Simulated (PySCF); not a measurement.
## Run report: C2F2N, EPR calculation

- system: C2F2N (difluorocyanomethyl), multiplicity 2
- method: UKS HF, IGLO-III on C F N, non-relativistic, mean-field spin-orbit, GIAO (PySCF 2.14.0)

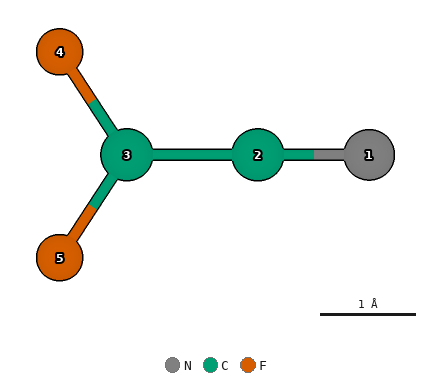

*The structure as given in the input (ball-and-stick view, seen on its broad side; atoms are numbered from 1 in the order of the input).*

### Input file
```
{"job": {"kind": "epr", "xc": "HF"}, "charge": 0, "multiplicity": 2}
N      2.051555    -0.020137     0.002331
C      0.879163    -0.008123    -0.002753
C     -0.499408     0.006316    -0.007962
F     -1.195559     1.106874    -0.016328
F     -1.218512    -1.079221    -0.009658
```

The first line tells a small driver script what to run in PySCF; the rest is the geometry in Å.

Run on 1 CPU thread, shared host.

### What the program printed
```
UKS, final grid
  cycle   1  E = -328.89390344  |g| = 6.55e-01
  cycle   2  E = -328.98641826  |g| = 5.57e-01
  cycle   3  E = -329.10634765  |g| = 9.33e-02
  cycle   4  E = -329.11327625  |g| = 4.89e-02
  cycle   5  E = -329.11651642  |g| = 2.61e-02
  cycle   6  E = -329.11786925  |g| = 1.82e-02
  cycle   7  E = -329.11899740  |g| = 1.24e-02
  cycle   8  E = -329.11973278  |g| = 1.02e-02
  cycle   9  E = -329.12046600  |g| = 8.16e-03
  cycle  10  E = -329.12104190  |g| = 6.12e-03
  cycle  11  E = -329.12137902  |g| = 3.86e-03
  cycle  12  E = -329.12151928  |g| = 1.96e-03
  cycle  13  E = -329.12153919  |g| = 9.08e-04
  cycle  14  E = -329.12154118  |g| = 3.97e-04
  cycle  15  E = -329.12154190  |g| = 1.66e-04
  cycle  16  E = -329.12154194  |g| = 7.66e-05
  cycle  17  E = -329.12154194  |g| = 3.08e-05
  cycle  18  E = -329.12154194  |g| = 9.95e-06
  cycle  19  E = -329.12154195  |g| = 3.73e-06
E = -329.12154195 Eh   <S^2> = 1.0024 (exact 0.7500)
g shifts (ppm)      1          2          3
  rmc          -281       -281       -281
  gc            -17         52         49
  oz_so         514       1902       3028
  total         216       1674       2795
hyperfine (MHz)  atom isotope    a_iso     a_fc   dipolar eigenvalues
    0   14N      50.47      50.47    -41.55      3.01     38.54
    1   13C    -268.26    -268.26    -43.44    -31.85     75.29
    2   13C     232.58     232.58    -80.98    -79.05    160.03
    3   19F     195.51     195.51   -245.38   -117.22    362.60
    4   19F     195.60     195.60   -245.38   -117.33    362.71
```

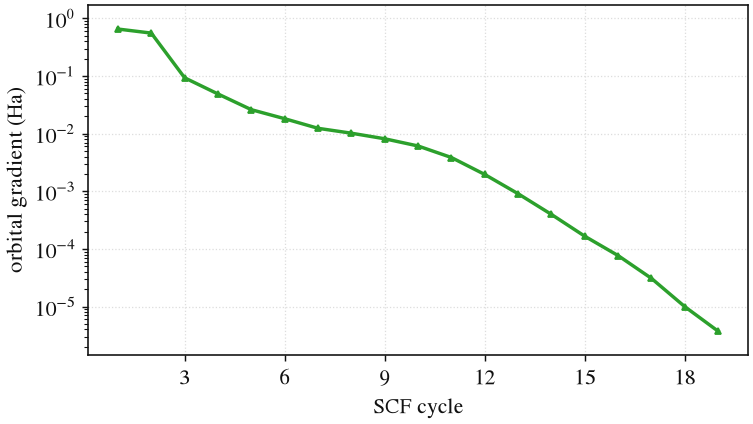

*Convergence of the self-consistent field: orbital gradient against the SCF cycle.*

The residual falls at every step.

### Summary

```csv
quantity,value
outcome,converged
total energy,−329.121542 hartree
⟨S²⟩,1.002
isotropic g,2.0039
wall time,6.5 s
peak memory,0.59 GiB
```

Checks after the run noted: <S^2> over 10 % above the exact value. ⟨S²⟩ is 1.00 against 0.75 for a pure state: the solution is spin-contaminated.
